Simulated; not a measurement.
# Neighbours in PbO, shell by shell

PbO, hexagonal, space group P6₃/mmc (No. 194), a = 4.239 Å and c = 5.243 Å. This is the relaxed structure, by PBEsol.

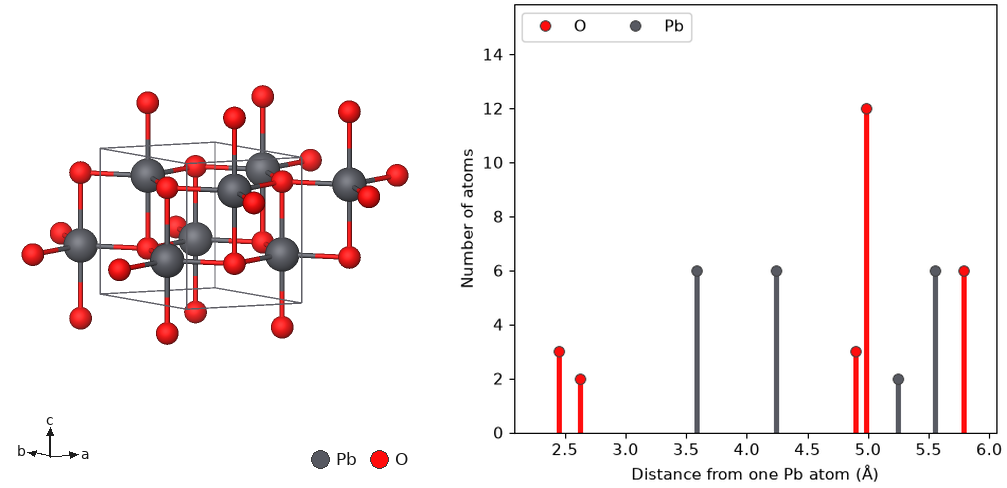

Counting outward from one Pb, the atoms come in shells: 3 O at 2.45 Å, 2 O at 2.62 Å, 6 Pb at 3.59 Å and 6 Pb at 4.24 Å. These are the distances at which a pair distribution function of the crystal peaks. The nearest other Pb atoms lie 3.59 Å away, 1.47 times as far as the first shell.

| distance (Å) | element | atoms |
| --- | --- | --- |
| 2.448 | O | 3 |
| 2.622 | O | 2 |
| 3.587 | Pb | 6 |
| 4.239 | Pb | 6 |
| 4.895 | O | 3 |
| 4.984 | O | 12 |
| 5.243 | Pb | 2 |
| 5.553 | Pb | 6 |
| 5.786 | O | 6 |

This arrangement was built for the calculation; it isn't taken from a measured crystal.

Measured cost: 2.4 s on 4 threads of Arm Neoverse V1, shared host (cell relaxation, PBEsol, PbO, 4 atoms, k-mesh 9×9×4, cutoff 420 eV).
